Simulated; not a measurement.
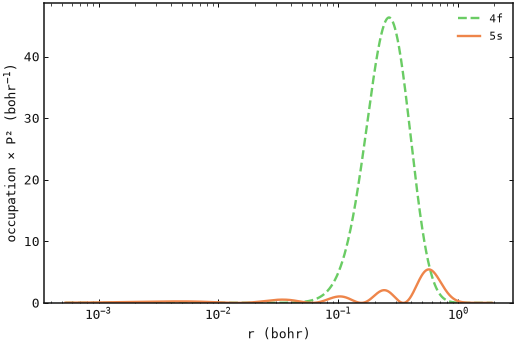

Am with charge +32.75; electrons: [Kr] 4d10 4f13.25 5s2 5p1. The calculation used the in-house radial solver at this level: scalar-relativistic Kohn-Sham, LDA (Slater exchange, Perdew-Wang correlation), spin-unpolarised, spherical densities, point nucleus.

```
Z 95
configuration [Kr] 4d10 4f13.25 5s2 5p1
relativity scalar-relativistic
functional lda,pw
spin unpolarised
nucleus point
c 137.035999084
```

The plot shows the radial probability densities P² of 4f and 5s, each times its occupation.

What does the plot show?

4f: outer maximum at 0.264 bohr, ⟨r⟩ = 0.319 bohr, 0 nodes, eigenvalue −1394 eV; 5s: outer maximum at 0.568 bohr, ⟨r⟩ = 0.573 bohr, 4 nodes, eigenvalue −1219 eV.

Run time: the run behind this needed 0.1 s on one thread (processor not recorded).
